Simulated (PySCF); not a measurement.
# NMR shielding calculation, with input and output: C$_{2}$H$_{7}$Cl$_{2}$NSi$_{2}$

C$_{2}$H$_{7}$Cl$_{2}$NSi$_{2}$, computed with GIAO PBE0/pcSseg-1 NMR shielding, non-relativistic, gas phase (PySCF 2.14.0).

Some settings of this run were made unusual or wrong on purpose. The geometry comes from this level: GFN2-xTB. Figures and captions count atoms from 1; the log counts them from 0 in places.

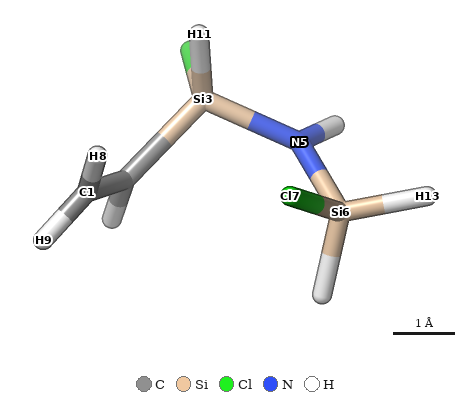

Fig. 1: The structure (stick view, seen at a tilt; atoms are numbered from 1 in the order of the input). Bond lengths as drawn: Cl–Si 2.00 to 2.02 Å, C–C 1.32 Å, C–H 1.08 Å, C–Si 1.88 Å, H–N 1.01 Å, H–Si 1.46 Å and N–Si 1.73 to 1.74 Å.

### Input file
```
{"job": {"xc": "PBE0", "basis": "pcSseg-1", "grid": 0, "kind": "nmr", "pop": false}, "charge": 0, "multiplicity": 1}
C      2.127933     0.468390    -0.925728
C      1.164838    -0.432676    -1.040839
Si     0.269754    -1.228064     0.408992
Cl    -0.068286    -3.182248     0.008926
N     -1.309422    -0.521821     0.586634
Si    -1.793898     1.137873     0.542601
Cl    -0.267995     2.221119     1.252179
H      2.481061     0.802267     0.035874
H      2.604742     0.918175    -1.783092
H      0.854128    -0.726559    -2.037937
H      1.008788    -1.130147     1.664686
H     -2.065868    -1.180722     0.676106
H     -2.954823     1.271497     1.414760
H     -2.051631     1.582443    -0.825327
```

The first line tells a small driver script what to run in PySCF; the rest is the geometry in Å.

Run on 1 CPU thread, shared host.

Command:
```bash
OMP_NUM_THREADS=1 python <driver script> task.json out
```

### What the program printed
```
final grid: 14072 points
cycle   1  E = -1633.8048562138  dE =  7.002e-01  |g| = 5.472e-01  |ddm| = 3.502e+00
cycle   2  E = -1633.7785340451  dE =  2.632e-02  |g| = 6.584e-01  |ddm| = 1.060e+00
cycle   3  E = -1633.8722183647  dE = -9.368e-02  |g| = 8.622e-02  |ddm| = 6.110e-01
cycle   4  E = -1633.8737918415  dE = -1.573e-03  |g| = 2.927e-02  |ddm| = 1.117e-01
cycle   5  E = -1633.8739837527  dE = -1.919e-04  |g| = 4.714e-03  |ddm| = 2.913e-02
cycle   6  E = -1633.8739870654  dE = -3.313e-06  |g| = 3.129e-03  |ddm| = 6.307e-03
cycle   7  E = -1633.8739894417  dE = -2.376e-06  |g| = 7.628e-04  |ddm| = 2.770e-03
cycle   8  E = -1633.8739895859  dE = -1.442e-07  |g| = 1.030e-04  |ddm| = 6.600e-04
cycle   9  E = -1633.8739895881  dE = -2.240e-09  |g| = 3.035e-05  |ddm| = 1.446e-04
cycle  10  E = -1633.8739895884  dE = -2.460e-10  |g| = 8.755e-06  |ddm| = 4.267e-05
converged SCF energy = -1633.8739895884

GIAO shielding tensors (ppm)
atom      isotropic    diamagn.    paramagn.     s11        s22        s33       span
  0 C       40.082     254.067    -213.984    -88.677     37.923    171.001    259.678
  1 C       43.038     264.343    -221.305    -73.428     39.528    163.013    236.441
  2 Si     359.316     879.262    -519.946    344.867    363.143    369.939     25.072
  3 Cl     940.536    1148.415    -207.879    849.900    962.947   1008.761    158.862
  4 N      224.907     326.238    -101.331    173.896    235.547    265.278     91.382
  5 Si     371.714     879.059    -507.345    345.072    368.814    401.255     56.183
  6 Cl     951.370    1150.557    -199.188    860.000    958.259   1035.850    175.850
  7 H       25.323      32.020      -6.697     20.335     25.969     29.665      9.330
  8 H       24.974      29.286      -4.312     21.635     24.975     28.313      6.679
  9 H       25.257      32.290      -7.033     22.139     25.498     28.134      5.995
 10 H       26.036      29.442      -3.405     22.093     25.269     30.747      8.655
 11 H       31.444      31.438       0.006     22.810     29.696     41.826     19.016
 12 H       26.322      27.585      -1.263     22.034     24.394     32.538     10.504
 13 H       26.112      29.282      -3.169     22.263     24.337     31.736      9.473
```

### Outcome

```csv
quantity,value
outcome,converged
total energy,−1633.873990 hartree
HOMO,−7.74 eV
LUMO,−0.73 eV
dipole moment,1.24 D
"isotropic shielding, C",40.1 to 43.0 ppm
"isotropic shielding, Si",359.3 to 371.7 ppm
"isotropic shielding, Cl",940.5 to 951.4 ppm
"isotropic shielding, N",224.9 ppm
"isotropic shielding, H",25.0 to 31.4 ppm
wall time,13 s
peak memory,0.95 GiB
```

### What went wrong

Some settings of this run were drawn to be unusual or wrong; see grid = 0. It converged; results that depend on the unusual settings are not reference values.

Hardware used: one thread of Intel Xeon at 2.8 GHz. The machine was shared with other jobs.
